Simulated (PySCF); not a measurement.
## Electronic structure of C6H6F2 in real space

```csv
atom,x (Å),y (Å),z (Å)
C,2.5365,-0.2521,1.1675
C,1.3635,-0.1127,0.9742
C,-0.0579,0.0579,0.7657
F,-0.6910,0.2206,1.9839
C,-0.7118,-1.0135,-0.1333
C,-0.7594,0.0151,-1.2697
F,-1.9737,0.1309,-1.8933
C,-0.4327,1.1353,-0.2746
H,3.5668,-0.3760,1.3224
H,-0.1388,-1.9204,-0.3070
H,-1.7094,-1.2619,0.2229
H,-0.0141,-0.1334,-2.0553
H,0.3493,1.8361,-0.5547
H,-1.3280,1.6738,0.0291
```

Geometry: GFN2-xTB.

Level of theory: PySCF 2.14.0, PBE0/pcSseg-1, SCF density, gas phase, non-relativistic.

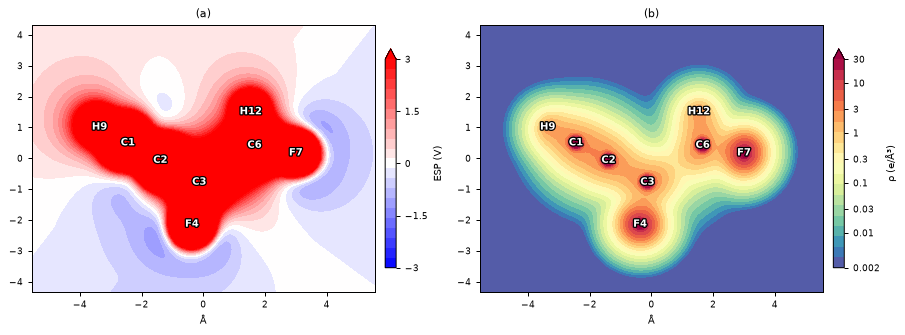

Figure 1. (a) molecular electrostatic potential; (b) total electron density on the plane of atoms F7, C6 and H12.

Read the bonding off the picture.

Answer.
- The plane passes through C, F and H nuclei.
- C–C (1.20 Å): ρ at the midpoint is about 2.8 e/Å³.
- C–F (1.37 Å): the density is about 2.1 e/Å³ at the midpoint, with its minimum of 1.7 e/Å³ about 0.5 Å from C.
- C–H (1.05 Å): ρ at the midpoint is about 2.1 e/Å³.
- In this plane, outside the dense part of the molecule, the potential is most negative (−1.2 V) near F4.

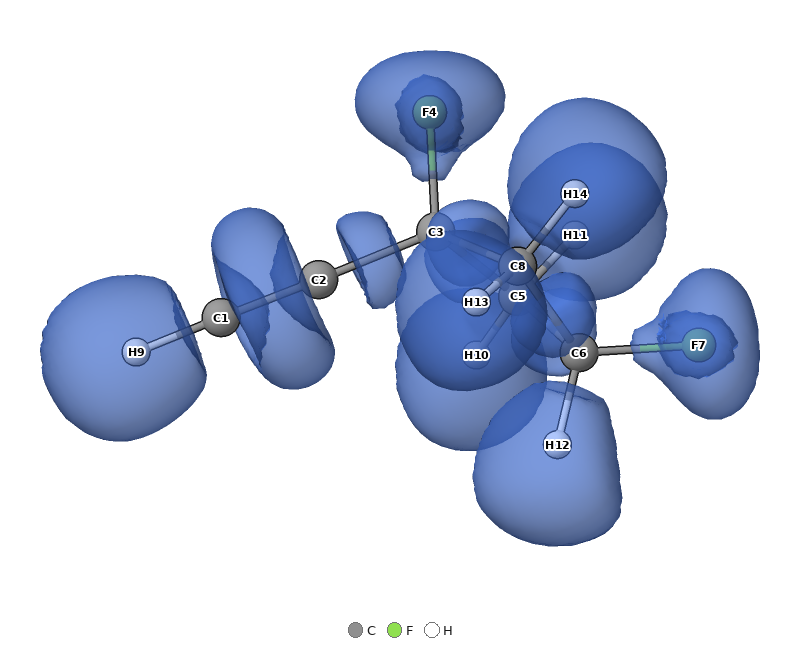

Figure 2. Isosurface of the ELF at 0.75 (blue), seen from one side. Only the valence region is drawn (cores and ρ < 0.01 e/Å³ removed).

Where are the electrons localised?

Answer. At this value the surface marks out six regions between bonded C–C atoms (shared pairs), six regions around hydrogen nuclei and two regions on F in which the atom's valence shell and bonds are merged.


C–C (1.20 Å): the ELF peaks at about 0.85 between the atoms; a short, multiple covalent bond. C–F (1.37 Å): the ELF peaks at about 0.85 between the atoms, as expected for a polar covalent bond.

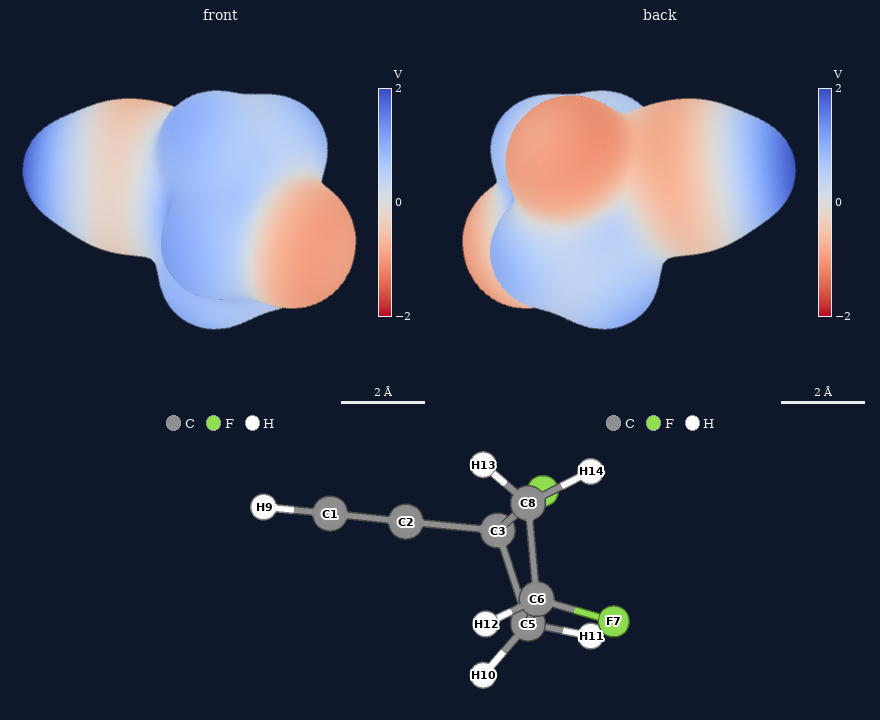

Figure 3. The electrostatic potential painted on the density surface at 0.002 e/bohr³, seen from the front and from behind; the colour scale runs from red (negative) to blue (positive). The bare structure is drawn below in the same view.

Describe the electrostatic potential map.

Answer. The most negative region (about −1.1 V, or −25 kcal/mol for a unit charge) lies over F4, the most positive (about +1.8 V, or +42 kcal/mol for a unit charge) over H9.

What dipole moment does the calculation give?

Answer. Its dipole moment is 2.18 D.

The PBE0/pcSseg-1 NMR shielding run behind this (14 atoms in its input) took 27 s of wall time on one thread of Arm Neoverse V1, with a peak memory of 0.74 GiB. The host was shared with other jobs, which can slow a run.
